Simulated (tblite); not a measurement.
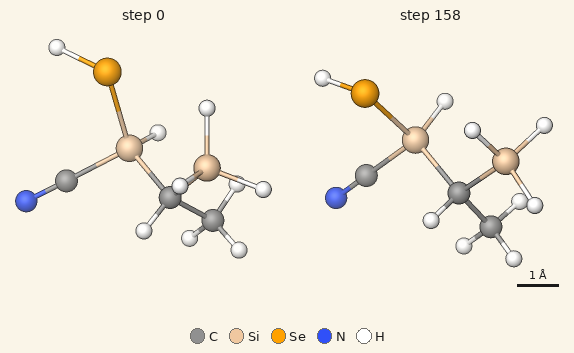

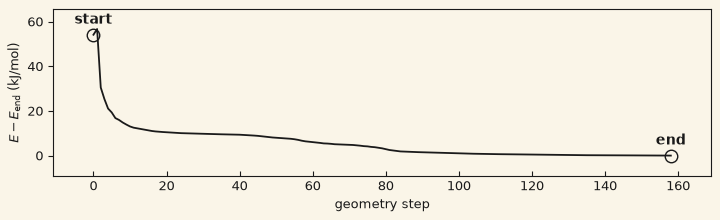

First and last geometry of a relaxation of C3H9NSeSi2, with the history of the run. The picture is a ball-and-stick view, seen from a free direction.

Method: tblite 0.8.0, GFN2-xTB geometry optimisation, gas phase. 

Read the history and describe the run.

Answer. It converged. The energy falls by 54.1 kJ/mol in 158 geometry steps. The atom that moves furthest after the best rigid fit is an H atom (1.51 Å). Largest moves by element: H 1.51 Å, Se 1.07 Å, N 0.97 Å, C 0.58 Å, Si 0.34 Å. Near-neighbour distances that change, for instance: H–Se 1.550 → 1.434 Å, C–Si 1.857 → 1.916 Å, C–Si 1.842 → 1.898 Å, Se–Si 2.239 → 2.295 Å. Bond angles that change, for instance: Si–Se–H 107.1° → 95.2°, C–C–H 104.3° → 110.8°, C–Si–Se 115.1° → 109.4°. Among other motions, groups turn about C–Si by about 45°, C–Si by about 40°. The run took 1.1 s on 1 thread of Arm Neoverse V2, on a shared host.
